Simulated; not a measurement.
# 64-atom supercell of rocksalt SrO

What do PBEsol, HSE06 and r²SCAN give for the perfect crystal in this cell, and at what cost?

All numbers are computed with an electronic-structure code (PAW, plane waves).

### 1 Starting point

64 atoms (32 O, 32 Sr); a = 10.245 Å, b = 10.245 Å, c = 10.245 Å, α = 90.00°, β = 90.00°, γ = 90.00°.

The runs, in order: (2) PBEsol cell relaxation at the single k point (½, ½, ½), on 7 threads of Arm Neoverse-V2; (3) HSE06 single point at the Γ point alone, on 7 threads of Arm Neoverse-V2; (4) r²SCAN single point at the Γ point alone, on 7 threads of Arm Neoverse-V2.

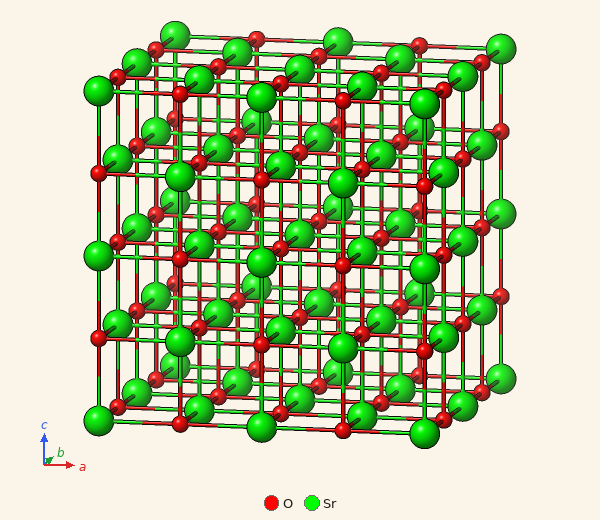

Start, viewed slightly off an axis; oxygen red, strontium green. Atoms on faces are repeated.

### 2 PBEsol relaxation of the cell and the positions

The input, in.yaml:

```yaml
crystal:
  lattice:
    - [10.245493, 0.000000, 0.000000]
    - [0.000000, 10.245493, 0.000000]
    - [0.000000, 0.000000, 10.245493]
  atoms:
    - { symbol: O, position: [0.250000, 0.000000, 0.000000] }
    - { symbol: O, position: [0.250000, 0.000000, 0.500000] }
    - { symbol: O, position: [0.250000, 0.500000, 0.000000] }
    - { symbol: O, position: [0.250000, 0.500000, 0.500000] }
    - { symbol: O, position: [0.750000, 0.000000, 0.000000] }
    - { symbol: O, position: [0.750000, 0.000000, 0.500000] }
    - { symbol: O, position: [0.750000, 0.500000, 0.000000] }
    - { symbol: O, position: [0.750000, 0.500000, 0.500000] }
    - { symbol: O, position: [0.000000, 0.250000, 0.000000] }
    - { symbol: O, position: [0.000000, 0.250000, 0.500000] }
    - { symbol: O, position: [0.000000, 0.750000, 0.000000] }
    - { symbol: O, position: [0.000000, 0.750000, 0.500000] }
    - { symbol: O, position: [0.500000, 0.250000, 0.000000] }
    - { symbol: O, position: [0.500000, 0.250000, 0.500000] }
    - { symbol: O, position: [0.500000, 0.750000, 0.000000] }
    - { symbol: O, position: [0.500000, 0.750000, 0.500000] }
    - { symbol: O, position: [0.000000, 0.000000, 0.250000] }
    - { symbol: O, position: [0.000000, 0.000000, 0.750000] }
    - { symbol: O, position: [0.000000, 0.500000, 0.250000] }
    - { symbol: O, position: [0.000000, 0.500000, 0.750000] }
    - { symbol: O, position: [0.500000, 0.000000, 0.250000] }
    - { symbol: O, position: [0.500000, 0.000000, 0.750000] }
    - { symbol: O, position: [0.500000, 0.500000, 0.250000] }
    - { symbol: O, position: [0.500000, 0.500000, 0.750000] }
    - { symbol: O, position: [0.250000, 0.250000, 0.250000] }
    - { symbol: O, position: [0.250000, 0.250000, 0.750000] }
    - { symbol: O, position: [0.250000, 0.750000, 0.250000] }
    - { symbol: O, position: [0.250000, 0.750000, 0.750000] }
    - { symbol: O, position: [0.750000, 0.250000, 0.250000] }
    - { symbol: O, position: [0.750000, 0.250000, 0.750000] }
    - { symbol: O, position: [0.750000, 0.750000, 0.250000] }
    - { symbol: O, position: [0.750000, 0.750000, 0.750000] }
    - { symbol: Sr, position: [0.000000, 0.000000, 0.000000] }
    - { symbol: Sr, position: [0.000000, 0.000000, 0.500000] }
    - { symbol: Sr, position: [0.000000, 0.500000, 0.000000] }
    - { symbol: Sr, position: [0.000000, 0.500000, 0.500000] }
    - { symbol: Sr, position: [0.500000, 0.000000, 0.000000] }
    - { symbol: Sr, position: [0.500000, 0.000000, 0.500000] }
    - { symbol: Sr, position: [0.500000, 0.500000, 0.000000] }
    - { symbol: Sr, position: [0.500000, 0.500000, 0.500000] }
    - { symbol: Sr, position: [0.250000, 0.250000, 0.000000] }
    - { symbol: Sr, position: [0.250000, 0.250000, 0.500000] }
    - { symbol: Sr, position: [0.250000, 0.750000, 0.000000] }
    - { symbol: Sr, position: [0.250000, 0.750000, 0.500000] }
    - { symbol: Sr, position: [0.750000, 0.250000, 0.000000] }
    - { symbol: Sr, position: [0.750000, 0.250000, 0.500000] }
    - { symbol: Sr, position: [0.750000, 0.750000, 0.000000] }
    - { symbol: Sr, position: [0.750000, 0.750000, 0.500000] }
    - { symbol: Sr, position: [0.250000, 0.000000, 0.250000] }
    - { symbol: Sr, position: [0.250000, 0.000000, 0.750000] }
    - { symbol: Sr, position: [0.250000, 0.500000, 0.250000] }
    - { symbol: Sr, position: [0.250000, 0.500000, 0.750000] }
    - { symbol: Sr, position: [0.750000, 0.000000, 0.250000] }
    - { symbol: Sr, position: [0.750000, 0.000000, 0.750000] }
    - { symbol: Sr, position: [0.750000, 0.500000, 0.250000] }
    - { symbol: Sr, position: [0.750000, 0.500000, 0.750000] }
    - { symbol: Sr, position: [0.000000, 0.250000, 0.250000] }
    - { symbol: Sr, position: [0.000000, 0.250000, 0.750000] }
    - { symbol: Sr, position: [0.000000, 0.750000, 0.250000] }
    - { symbol: Sr, position: [0.000000, 0.750000, 0.750000] }
    - { symbol: Sr, position: [0.500000, 0.250000, 0.250000] }
    - { symbol: Sr, position: [0.500000, 0.250000, 0.750000] }
    - { symbol: Sr, position: [0.500000, 0.750000, 0.250000] }
    - { symbol: Sr, position: [0.500000, 0.750000, 0.750000] }
kpoints:
  mp_grid: { grid: [1, 1, 1], shift: [0.5, 0.5, 0.5] }
hamiltonian:
  xc: pbesol
scf:
  occupations: { method: fermi_dirac, width: 0.01 }
relax:
  f_tol: 0.03
  max_steps: 80
  escape_saddle: false
  adjacent_minimum: "off"
  cell: { fix: [shape] }
output:
  forces: true
  eigenvalues: true
  populations: true
```

The log of this run was not kept. Its report gave:

```csv
item,value
plane waves,20719
k points,1
bands,320
electrons,512
SCF iterations of the last step,5
free energy (eV),-129799.1803
E at zero smearing (eV),-129799.1803
Fermi energy (eV),10.181
largest force (eV/Å),0.000 on atom 1
pressure (GPa),-0.01
```

It took 32 s on 7 threads of Arm Neoverse-V2, shared host; peak memory 2 GiB.

Recorded steps of the relaxation (solves on a freshly chosen basis count as rows, and their energies jump a little):

| accepted step | energy change (eV) | largest force component (eV/Å) | SCF cycles | pressure (GPa) |
| --- | --- | --- | --- | --- |
| 1 | 0.000 | 0.000 | 7 | -1.16 |
| 2 | -0.079 | 0.000 | 7 | -0.03 |
| 3 | -0.059 | 0.000 | 5 | -0.08 |
| 4 | -0.061 | 0.000 | 5 | 0.00 |
| 5 | -0.037 | 0.000 | 5 | -0.01 |

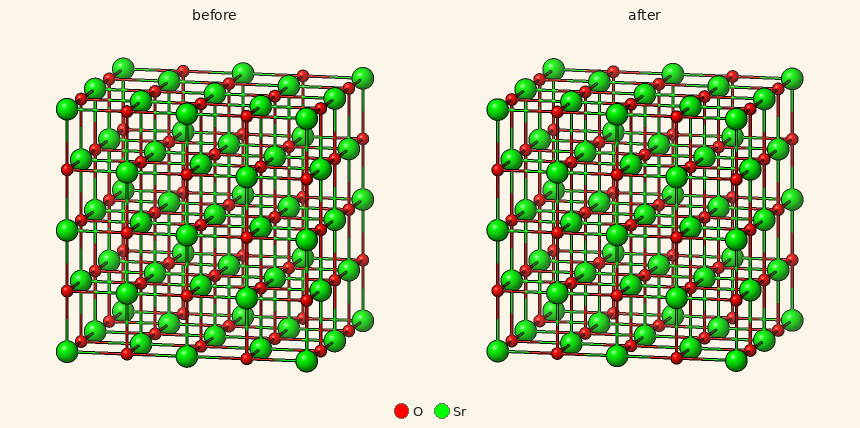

Before and after, at one scale.

|  | before | after | change |
| --- | --- | --- | --- |
| a (Å) | 10.245 | 10.203 | -0.42 % |
| b (Å) | 10.245 | 10.203 | -0.42 % |
| c (Å) | 10.245 | 10.203 | -0.42 % |
| volume (Å³/atom) | 16.804 | 16.595 | -1.24 % |

Bonds in the relaxed cell, counted within a distance cut:

```csv
pair,count,mean (Å),spread (Å),least,most
O–Sr,192,2.551,0.000,2.551,2.551
```

Top filled level 7.348 eV, lowest empty level 13.013 eV: 5.66 eV apart at the single k point (½, ½, ½).

### 3 HSE06 on the final geometry

Changes to in.yaml since step 2:

```diff
@@ -2,5 +2,5 @@
   lattice:
-    - [10.245493, 0.000000, 0.000000]
-    - [0.000000, 10.245493, 0.000000]
-    - [0.000000, 0.000000, 10.245493]
+    - [10.202808, 0.000000, 0.000000]
+    - [0.000000, 10.202808, 0.000000]
+    - [0.000000, 0.000000, 10.202808]
   atoms:
@@ -71,13 +71,7 @@
 kpoints:
-  mp_grid: { grid: [1, 1, 1], shift: [0.5, 0.5, 0.5] }
+  mp_grid: { grid: [1, 1, 1] }
 hamiltonian:
-  xc: pbesol
+  xc: hse06
 scf:
   occupations: { method: fermi_dirac, width: 0.01 }
-relax:
-  f_tol: 0.03
-  max_steps: 80
-  escape_saddle: false
-  adjacent_minimum: "off"
-  cell: { fix: [shape] }
 output:
@@ -86 +80,2 @@
   populations: true
+  eigenstates: { kpoints: [[0, 0, 0]], e_range: [-6.0, 6.0], localisation: true }
```

The log of this run was not kept. Its report gave:

```csv
item,value
plane waves,20719
k points,1
bands,320
electrons,512
SCF iterations,12
outer exchange loops,2
free energy (eV),-131739.6796
E at zero smearing (eV),-131739.6796
Fermi energy (eV),9.541
largest force (eV/Å),0.000 on atom 1
```

Run time: 5.6 min. Hardware: 7 threads of Arm Neoverse-V2, shared host; peak memory 6.5 GiB.

Top filled level 7.170 eV, lowest empty level 11.913 eV: 4.74 eV apart at the Γ point alone.

Frontier states and how far they spread:

```csv
level (eV),spin,filling,atoms sharing it,main element,its share,largest atom
-0.07,both,2.00,31.7,O,0.92,–
-0.07,both,2.00,35.2,O,0.92,–
0.00,both,2.00,35.2,O,0.95,–
0.00,both,2.00,35.2,O,0.95,–
0.00,both,2.00,35.2,O,0.95,–
4.74,both,0.00,59.1,Sr,0.64,–
4.74,both,0.00,59.1,Sr,0.64,–
4.74,both,0.00,59.1,Sr,0.64,–
```

The forces are under 0.005 eV/Å at this level too; no stress was asked, so this says nothing of the cell.

### 4 Single point with r²SCAN

Changes to in.yaml since step 3:

```diff
@@ -73,3 +73,3 @@
 hamiltonian:
-  xc: hse06
+  xc: r2scan
 scf:
```

The log of this run was not kept. Its report gave:

```csv
item,value
plane waves,27081
k points,1
bands,320
electrons,512
SCF iterations,7
free energy (eV),-132062.0181
E at zero smearing (eV),-132062.0181
Fermi energy (eV),9.792
largest force (eV/Å),0.000 on atom 1
```

It took 25 s on 7 threads of Arm Neoverse-V2, shared host; peak memory 3.4 GiB.

Top filled level 7.934 eV, lowest empty level 11.650 eV: 3.72 eV apart at the Γ point alone.

The states next to the gap (eigenstates.tsv), from the top filled level:

```
level (eV)  spin  filling  atoms sharing it  main element  its share  largest atom
     -0.06  both     2.00              26.9             O       0.93             –
     -0.06  both     2.00              31.3             O       0.93             –
      0.00  both     2.00              35.0             O       0.95             –
      0.00  both     2.00              35.0             O       0.95             –
      0.00  both     2.00              35.0             O       0.95             –
      3.72  both     0.00              58.7            Sr       0.65             –
      3.72  both     0.00              58.7            Sr       0.65             –
      3.72  both     0.00              58.7            Sr       0.65             –
```

The forces are under 0.005 eV/Å at this level too; no stress was asked, so this says nothing of the cell.

### 5 Results

```
             level                     time   k points  top filled to lowest empty (eV)  energy (eV/atom)  pressure (GPa)
PBEsol, relaxation     32 s (7 CPU threads)  (½, ½, ½)                             5.66        -2028.1122           -0.01
             HSE06  5.6 min (7 CPU threads)          Γ                             4.74        -2058.4325               -
            r²SCAN     25 s (7 CPU threads)          Γ                             3.72        -2063.4690               -
```

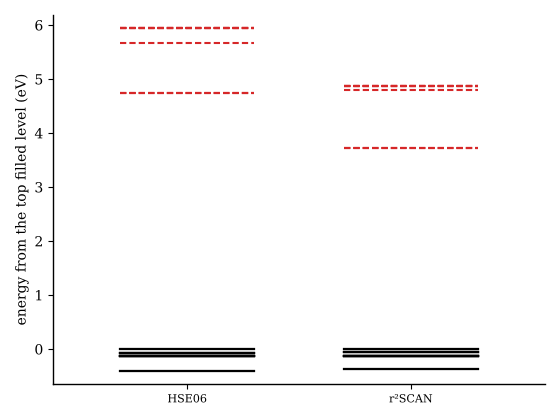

Levels near the gap by HSE06, r²SCAN: filled black, empty red and dashed.

```
     quantity                                                                         value
   relaxation                                              5 recorded steps, 0.04 eV gained
largest shift                                                                        0.00 Å
 relaxed cell  a = 10.203 Å, b = 10.203 Å, c = 10.203 Å, α = 90.00°, β = 90.00°, γ = 90.00°
```

**What this shows.** Relaxation gains 0.04 eV and leaves the fractional positions as they were, while the volume changes by -1.2 %. At the same k points, r²SCAN gives a spacing 1.03 eV smaller than the 4.74 eV of HSE06. Rows on different k points differ by sampling as well as by level. Exact exchange costs time: HSE06 ran about 13 times as long as r²SCAN on the same kind of device. With one k point the spacing samples only the states that fold onto it, so it can exceed the gap over the zone.
